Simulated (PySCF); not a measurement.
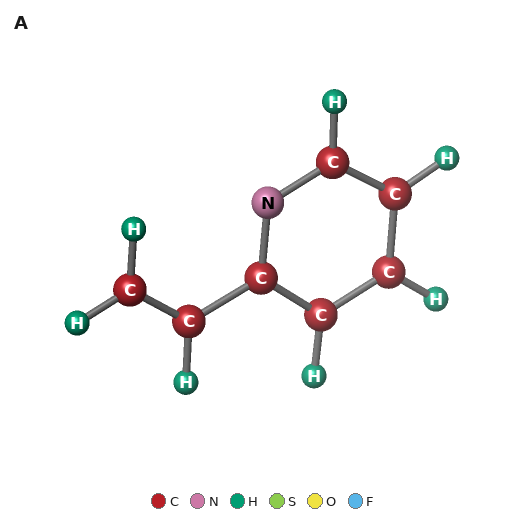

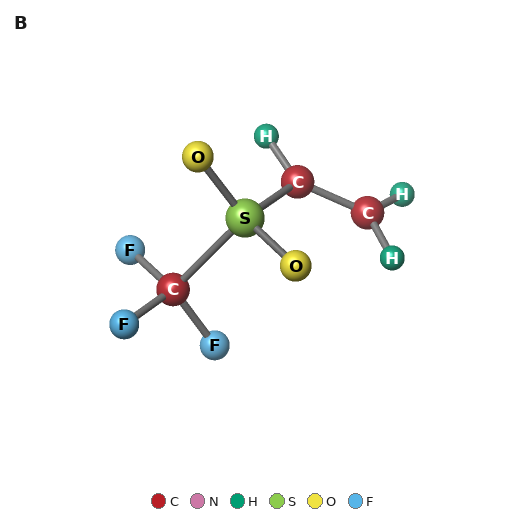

Two related species, optimised with GFN2-xTB; properties computed with PySCF 2.14.0. Both: charge 0, singlet.

**Identify both.**

A is C7H7N (C=Cc1ccccn1), B is C3H3F3O2S (C=CS(=O)(=O)C(F)(F)F).

Compare them. With PBE0/pcSseg-1: dipole moment (D), HOMO–LUMO gap (eV), HOMO energy (Kohn–Sham orbital) (eV).

| quantity | A | B |
| --- | --- | --- |
| dipole moment (D) | 1.82 | 4.18 |
| HOMO–LUMO gap (eV) | 5.53 | 7.17 |
| HOMO energy (Kohn–Sham orbital) (eV) | −6.86 | −9.10 |

Each is one conformer, and no frequency run is at hand to confirm it as a minimum.

Timing: 3 timed runs behind this (inputs of 12 to 15 atoms) needed 23 to 44 s of wall time each, on one thread (processor not recorded).
